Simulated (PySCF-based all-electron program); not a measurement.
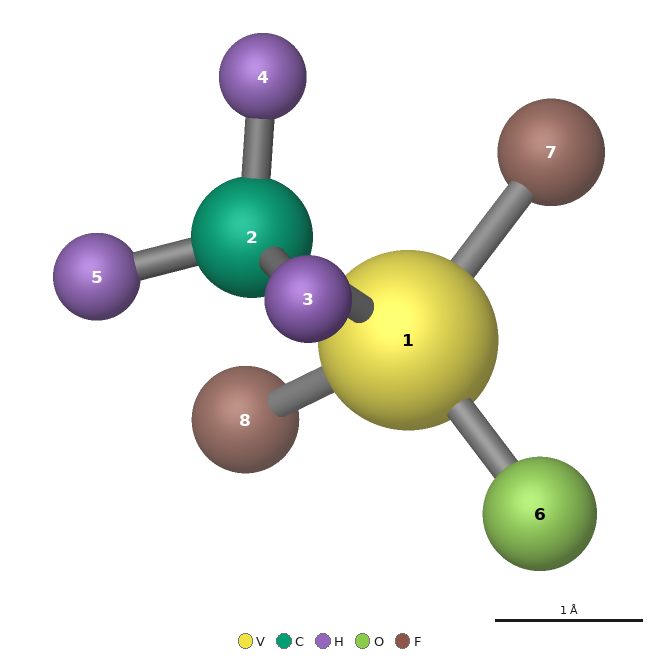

The picture comes from a calculation with PySCF-based all-electron program.

Orthographic view with a scale bar. The species is neutral and a spin singlet. Geometry: a fixed input geometry, not necessarily a minimum.

Write Cartesian coordinates in Å in the frame of the picture: x to the right, y up, z towards the viewer, origin at the mean of the atomic positions.

```xyz
8
CH3F2OV
V    0.51  -0.35  -0.75
C   -0.56   0.36   0.85
H   -0.17  -0.07   1.79
H   -0.48   1.46   0.91
H   -1.62   0.09   0.76
O    1.42  -1.54  -0.26
F    1.49   0.94  -1.36
F   -0.60  -0.89  -1.95
```
